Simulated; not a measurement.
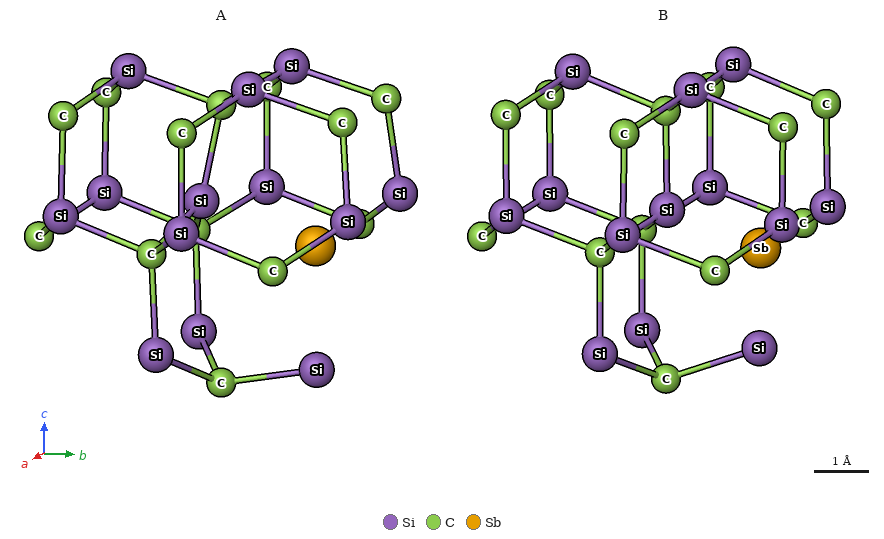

Two geometries of a defect cell of composition Si48C47Sb, drawn at one scale. One is the start of a relaxation, the other its converged end. The picture is a ball-and-stick view of the atoms within 4.2 Å of the atom that moves most (axes of the cell of the calculation (origin shifted)), seen slightly off an axis.

Method: DFT, PBEsol, PAW, plane waves. Settings: plane-wave cutoff 420 eV; k-point mesh 1 × 1 × 1; mesh shifted by (0.25, 0.25, 0.25); collinear spin; atoms relaxed in a fixed cell; force threshold 0.03 eV/Å; at most 80 steps.

Question: Which one is relaxed?

Answer: Structure A is the relaxed one. The largest move is that of a Si atom, 0.48 Å along [0 −3 1]. By element the largest moves are Si 0.48 Å, C 0.13 Å, Sb 0.07 Å. The cell stays as it was. Among the contacts that change: Si–Si 3.056 → 3.830 Å, Si–Si 3.082 → 3.814 Å, Si–Si 3.051 → 3.774 Å, Si–Si 3.097 → 3.802 Å. Bond angles that change, for instance: Si–C–Si 111.5° → 95.8°, Si–C–Si 110.4° → 96.5°, Si–C–Si 110.4° → 96.6°. The energy falls by 16.660 eV per cell of the calculation in 5 geometry steps. The largest force component goes from 22 to 0.027 eV/Å.

Timing: the PBEsol relaxation behind this (96 atoms in its input) took 3.6 min of wall time on 7 threads of Arm Neoverse V2. The command was `dft run in.yaml --threads 7 --pin off --max-ram 13300MiB --runs-dir r --events-out ev --progress --plain`. The host was shared with other jobs. The program was a development build.
